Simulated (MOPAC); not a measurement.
# PM6-DH2 run of KBr (SMILES [K][Br])

What is the adiabatic ionisation energy of KBr at PM6-DH2? 

The results are computed with MOPAC 23.2.5.

1 further run of the same task is left out (set aside as unsound or not needed).

### 1 Starting point

The species is KBr (2 atoms), meant as a singlet with charge 0. SMILES: `[K][Br]`. All atoms were displaced at random from a relaxed shape. The run starts from this shape.

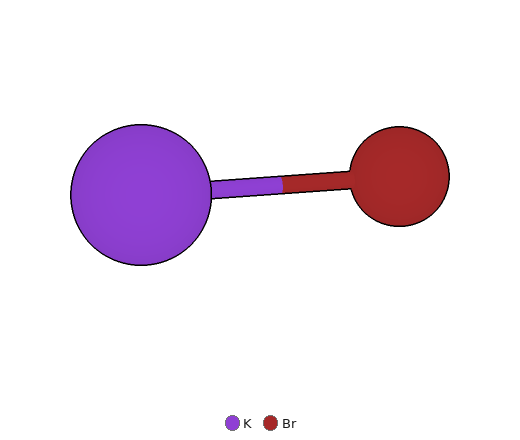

Viewed from a chosen angle; potassium purple, bromine red.

### 2 A geometry optimisation at PM6-DH2

The input, brk.mop:

```
GNORM=0.05 DISP CYCLES=300 GRADIENTS PRECISE PM6-DH2 AUX(PRECISION=6) THREADS=1
BrK optimise
[K][Br]
K      1.223005    -0.446593     0.618530
Br    -1.201507     0.399376    -0.614338
```

Started as:

```bash
$ mopac brk.mop
```

brk.out:

```text
MOPAC v23.2.5
PM6-DH2 CALCULATION RESULTS
[...]
 *  GNORM      - EXIT WHEN GRADIENT NORM DROPS BELOW 0.050
[...]
           Empirical Formula: K Br  =     2 atoms
      MOLECULAR POINT GROUP   :   C*v
[...]
          *                 WARNING                   *
          *                                           *
[...]
          *              END OF WARNING               *
          *                                           *
[...]
 CYCLE:     1 TIME:   0.004 TIME LEFT:  2.00D  GRAD.:    22.835 HEAT: -43.21084
[...]
 CYCLE:     5 TIME:   0.000 TIME LEFT:  2.00D  GRAD.:     0.001 HEAT: -44.33681
[...]
     SCF FIELD WAS ACHIEVED
[...]
                              SUM =        -44.33681 KCAL/MOL = FINAL HEAT OF FORMATION
          TOTAL ENERGY            =       -234.77306 EV
          ELECTRONIC ENERGY       =       -259.08091 EV
          CORE-CORE REPULSION     =         24.30785 EV
          COSMO AREA              =        149.31 SQUARE ANGSTROMS
          COSMO VOLUME            =        162.86 CUBIC ANGSTROMS
          GRADIENT NORM           =          0.00060          =       0.00042 PER ATOM
          IONIZATION POTENTIAL    =          7.897208 EV
          HOMO LUMO ENERGIES (EV) =         -7.897  0.001
          NO. OF FILLED LEVELS    =          4
          MOLECULAR WEIGHT        =        119.0023         POINT GROUP:  C*v
[...]
                             CARTESIAN COORDINATES
   1    K        1.256064587    -0.469821791     0.704896071
   2   Br       -1.234566587     0.422604791    -0.700704071
           Empirical Formula: K Br  =     2 atoms
      MOLECULAR POINT GROUP   :   C*v
[...]
              NET ATOMIC CHARGES AND DIPOLE CONTRIBUTIONS
  ATOM NO.   TYPE          CHARGE      No. of ELECS.   s-Pop       p-Pop       d-Pop
    1          K           0.760113        0.2399     0.00089     0.23900
    2         Br          -0.760113        7.7601     1.98368     5.77628     0.00015
 DIPOLE           X         Y         Z       TOTAL
 POINT-CHG.     9.093    -3.258     5.132    10.938
 HYBRID        -0.045     0.016    -0.025     0.054
 SUM            9.049    -3.242     5.107    10.884
[...]
 * JOB ENDED NORMALLY *
[...]
```

Run time: 0.04 s. Hardware: 1 thread of Arm Neoverse N1, shared host.

The path in brief:

```
step  energy from the first frame kept (eV)  largest force (eV/Å)
   0                                 0.0000                0.7002
   1                                -0.0323                0.3888
   2                                -0.0487                0.0376
   3                                -0.0488                0.0025
   4                                -0.0488                0.0000
```

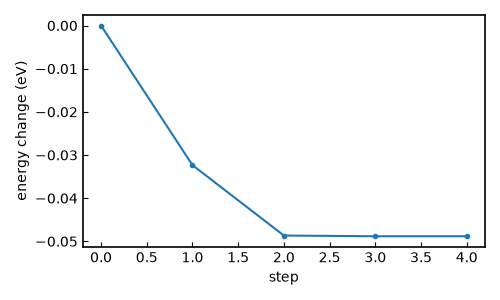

Energy along the run.

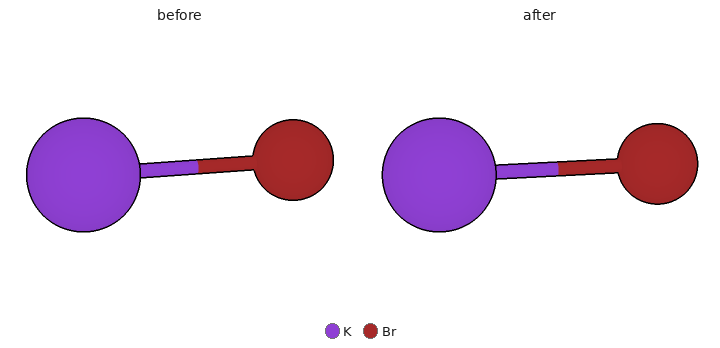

Before and after, at one scale.

After the run. Bond lengths: K1–Br2 2.996 Å.

### 3 The doublet cation: a geometry optimisation at PM6-DH2

The input, run.mop:

```
UHF CYCLES=300 CHARGE=1 DOUBLET DISP GNORM=0.05 PM6-DH2 THREADS=1 AUX(PRECISION=6)


K      1.256065 1    -0.469822 1     0.704896 1
Br    -1.234567 1     0.422605 1    -0.700704 1
```

Started as:

```bash
$ mopac run.mop
```

run.out:

```text
MOPAC v23.2.5
PM6-DH2 CALCULATION RESULTS
[...]
 *  GNORM      - EXIT WHEN GRADIENT NORM DROPS BELOW 0.050
[...]
           Empirical Formula: K Br  =     2 atoms
      MOLECULAR POINT GROUP   :   C*v
[...]
          *                 WARNING                   *
          *                                           *
[...]
          *              END OF WARNING               *
          *                                           *
[...]
 CYCLE:     1 TIME:   0.000 TIME LEFT:  2.00D  GRAD.:    23.346 HEAT:  127.7033
[...]
 CYCLE:    11 TIME:   0.000 TIME LEFT:  2.00D  GRAD.:     0.032 HEAT:  125.6113
[...]
     SCF FIELD WAS ACHIEVED
[...]
                              SUM =        125.61130 KCAL/MOL = FINAL HEAT OF FORMATION
          TOTAL ENERGY            =       -227.40341 EV
          ELECTRONIC ENERGY       =       -250.15513 EV
          CORE-CORE REPULSION     =         22.75172 EV
          COSMO AREA              =        153.13 SQUARE ANGSTROMS
          COSMO VOLUME            =        167.08 CUBIC ANGSTROMS
          GRADIENT NORM           =          0.03221          =       0.02278 PER ATOM
          IONIZATION POTENTIAL    =         14.738542 EV
          ALPHA SOMO LUMO (EV)    =        -15.303 -3.657
          BETA  SOMO LUMO (EV)    =        -14.739 -6.929
          NO. OF ALPHA ELECTRONS  =          4
          NO. OF BETA  ELECTRONS  =          3
          MOLECULAR WEIGHT        =        119.0023         POINT GROUP:  C*v
[...]
                             CARTESIAN COORDINATES
   1    K        1.336936164    -0.537119646     0.828272841
   2   Br       -1.315438164     0.489902646    -0.824080841
           Empirical Formula: K Br  =     2 atoms
      MOLECULAR POINT GROUP   :   C*v
[...]
              NET ATOMIC CHARGES AND DIPOLE CONTRIBUTIONS
  ATOM NO.   TYPE          CHARGE      No. of ELECS.   s-Pop       p-Pop       d-Pop
    1          K           0.923716        0.0763     0.00007     0.07621
    2         Br           0.076284        6.9237     1.98817     4.93501     0.00054
 DIPOLE           X         Y         Z       TOTAL
 POINT-CHG.     7.582    -2.936     4.724     9.403
 HYBRID        -0.058     0.022    -0.036     0.071
 SUM            7.525    -2.914     4.688     9.332
[...]
                    (S**2)  =    0.751300
[...]
 * JOB ENDED NORMALLY *
[...]
```

Wall time 0.06 s (1 thread of Arm Neoverse N1, shared host).

The path in brief:

```
step  energy from the first frame kept (eV)  largest force (eV/Å)
   0                                 0.0000                0.7159
   1                                -0.0396                0.5018
   2                                -0.0861                0.1174
   3                                -0.0895                0.0384
   4                                -0.0898                0.0116
   5                                -0.0901                0.0106
   6                                -0.0903                0.0090
   7                                -0.0907                0.0043
   8                                -0.0907                0.0059
   9                                -0.0907                0.0029
  10                                -0.0907                0.0010
```

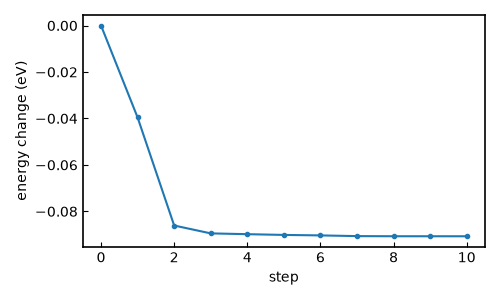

Energy along the run.

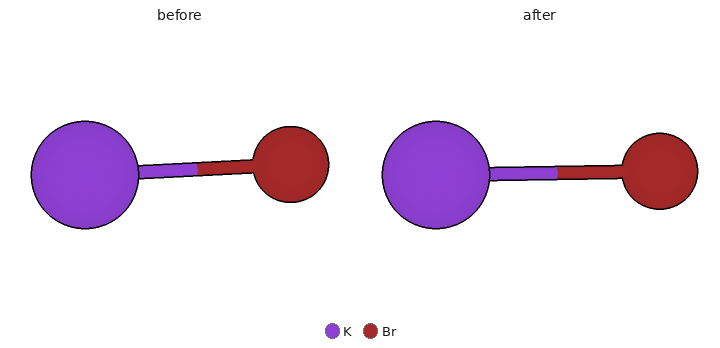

Before and after, at one scale.

After the run. Bond lengths: K1–Br2 3.289 Å.

### 4 Results

At PM6-DH2:

| quantity | value |
| --- | --- |
| run 1, PM6-DH2: total energy at the end | -8.62775 Eh |
| run 1, PM6-DH2: dipole moment | 10.88 D |
| run 1, PM6-DH2: HOMO energy | -7.90 eV |
| run 1, PM6-DH2: LUMO energy | 0.00 eV |
| run 1, PM6-DH2: HOMO–LUMO gap | 7.90 eV |
| run 1, PM6-DH2: bond length | 2.996 Å |
| run 1, PM6-DH2: heat of formation | -44.3 kcal/mol |
| doublet cation: total energy at the end | -8.35692 Eh |
| doublet cation: HOMO energy (over α and β) | -14.74 eV |
| doublet cation: LUMO energy (over α and β) | -6.93 eV |
| doublet cation: bond length | 3.289 Å |
| doublet cation: heat of formation | 125.6 kcal/mol |
| doublet cation: ⟨S²⟩ | 0.751 |
| adiabatic ionisation energy (to the doublet cation, no zero-point term) | 7.370 eV |

What this shows: The adiabatic ionisation energy (to the doublet cation, no zero-point term) is 7.37 eV (170 kcal/mol). The optimisation (run 1, PM6-DH2) took 4 steps and changed the energy by -0.049 eV. The optimisation (doublet cation) took 10 steps and changed the energy by -0.091 eV.
